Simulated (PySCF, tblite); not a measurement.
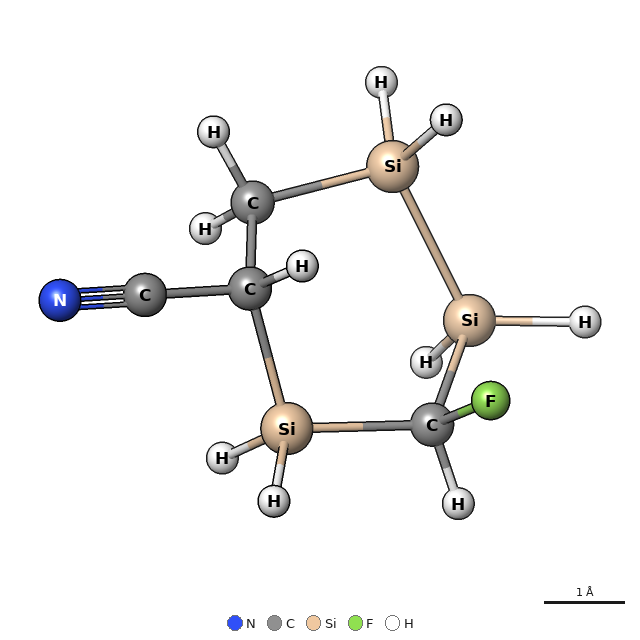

The picture shows a molecular structure as a ball-and-stick model.

The computed structure is the end point of a GFN2-xTB optimisation. A GFN2-xTB frequency run at this geometry shows a minimum.

Give the formula.

Answer. C₄H₁₀FNSi₃, 19 atoms: 4 carbon, 10 hydrogen, 1 fluorine, 1 nitrogen and 3 silicon.

Write the SMILES.

Answer. N#C[C@@H]1C[SiH2][SiH2][C@@H](F)[SiH2]1

What is the point group of this geometry?

Answer. C1.

The parts below concern this one geometry. Atoms keep their numbers from picture to picture.

**Geometry**

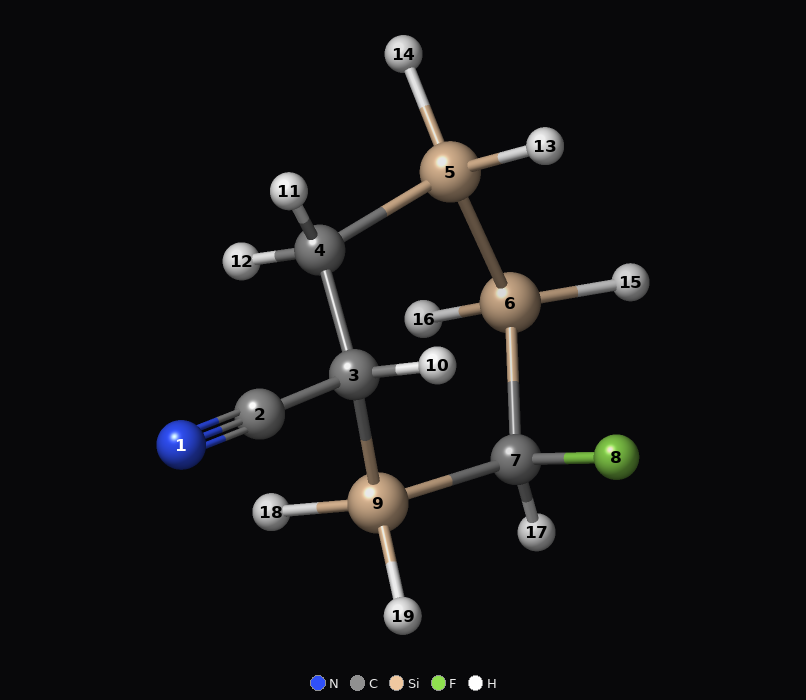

A GFN2-xTB frequency run at this geometry shows a minimum.

How are the neighbours of atom 9 arranged?

Answer. Si9 has 4 neighbours (C3 at 1.92, C7 at 1.92, H18 at 1.47, H19 at 1.46 Å); the arrangement is tetrahedral.

Describe the coordination of atom 6.

Answer. Si6 has 4 neighbours (Si5 at 2.32, C7 at 1.93, H15 at 1.47, H16 at 1.47 Å); the arrangement is tetrahedral.

What is the geometry at C7?

Answer. C7 has 4 neighbours (Si6 at 1.93, F8 at 1.41, Si9 at 1.92, H17 at 1.09 Å); the arrangement is tetrahedral.

Describe the coordination of atom 3.

Answer. C3 has 4 neighbours (C2 at 1.43, C4 at 1.54, Si9 at 1.92, H10 at 1.10 Å); the arrangement is tetrahedral.

What is the dihedral angle C4–Si5–Si6–C7?

Answer. 45° in size, that is gauche.

**Quadrupole coupling**

A GFN2-xTB frequency run at this geometry shows a minimum. Electric field gradients from the ground-state density, PBE0/pcSseg-1 (PySCF 2.14.0), non-relativistic apart from any core potentials.

Give the largest field-gradient component, the quadrupole coupling constant and the asymmetry for 14N at N1 (Q = 20.44 mb), 2H at H10 (Q = 2.86 mb), 2H at H11 (Q = 2.86 mb).

| atom | V_zz (a.u.) | e²qQ/h (MHz) | η |
| --- | --- | --- | --- |
| N1 | −0.940 | −4.51 | 0.08 |
| H10 | 0.294 | 0.197 | 0.06 |
| H11 | 0.301 | 0.202 | 0.05 |

**Electronic properties**

A GFN2-xTB frequency run at this geometry shows a minimum. Properties computed with PBE0/pcSseg-1, gas phase (PySCF 2.14.0).

What does the calculation give?

- dipole moment: 4.07 D
- HOMO energy (Kohn–Sham orbital): −8.43 eV
- LUMO energy (Kohn–Sham orbital): −0.58 eV
- HOMO–LUMO gap: 7.84 eV

**Charges**

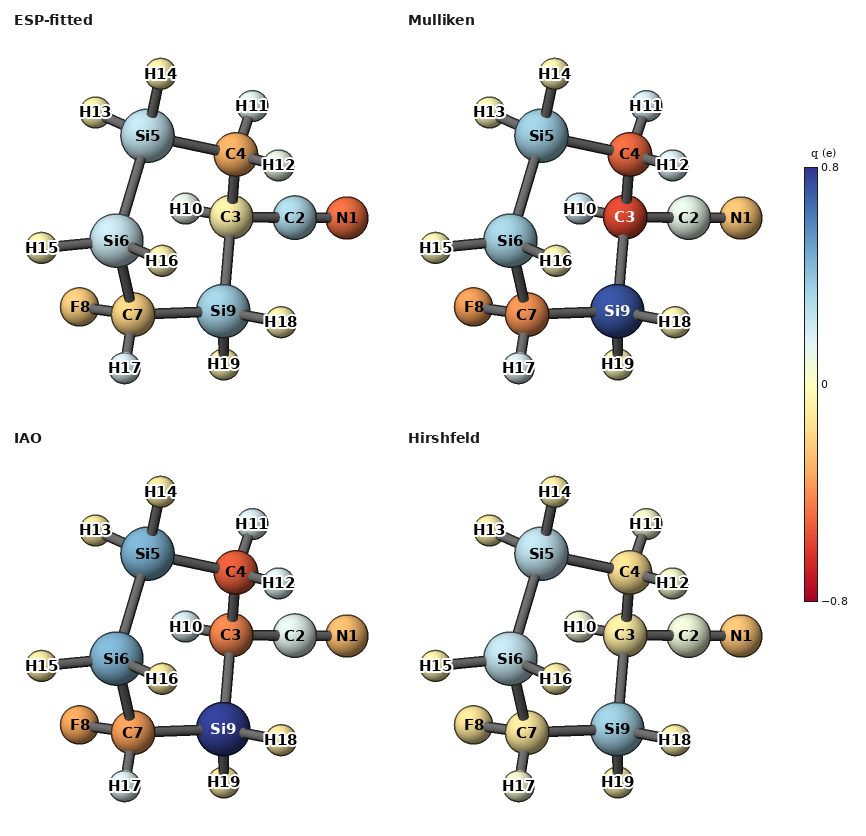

Atomic charges of one calculation by 4 schemes, on one colour scale. A GFN2-xTB frequency run at this geometry shows a minimum. Method: PBE0/pcSseg-1 (PySCF 2.14.0).

On which atom do the schemes disagree most?

Answer. On C3 (from −0.57 to −0.07 e).

List the charges (e), one line for each set of equivalent atoms.

```
atom  ESP-fitted  Mulliken    IAO  Hirshfeld
  N1       −0.47     −0.24  −0.26      −0.24
  C2        0.30      0.12   0.13       0.08
  C3       −0.07     −0.57  −0.41      −0.09
  C4       −0.30     −0.48  −0.51      −0.15
 Si5        0.25      0.35   0.45       0.25
 Si6        0.22      0.33   0.43       0.24
  C7       −0.19     −0.38  −0.35      −0.11
  F8       −0.21     −0.34  −0.33      −0.12
 Si9        0.34      0.72   0.77       0.35
 H10        0.11      0.20   0.18       0.06
 H11        0.13      0.17   0.16       0.05
 H12        0.11      0.16   0.15       0.04
 H13       −0.06     −0.02  −0.09      −0.07
 H14       −0.08     −0.04  −0.10      −0.07
 H15       −0.05     −0.03  −0.09      −0.07
 H16       −0.07     −0.04  −0.10      −0.07
 H17        0.17      0.17   0.16       0.04
 H18       −0.06     −0.04  −0.11      −0.07
 H19       −0.06     −0.03  −0.10      −0.06
```

Mulliken values depend strongly on the basis set and can even reverse the polarity of a bond. The geometry is semi-empirical. Around Si such bond lengths and angles can be off by a tenth of an ångström or more and by several degrees, and values that hang on the shape move with them.

Wall-clock times with 19 atoms in the input: PBE0/pcSseg-1 NMR shielding in PySCF, 61 s, on one thread of Arm Neoverse V1. The times give a sense of scale. The hosts were shared, so the times are rough.
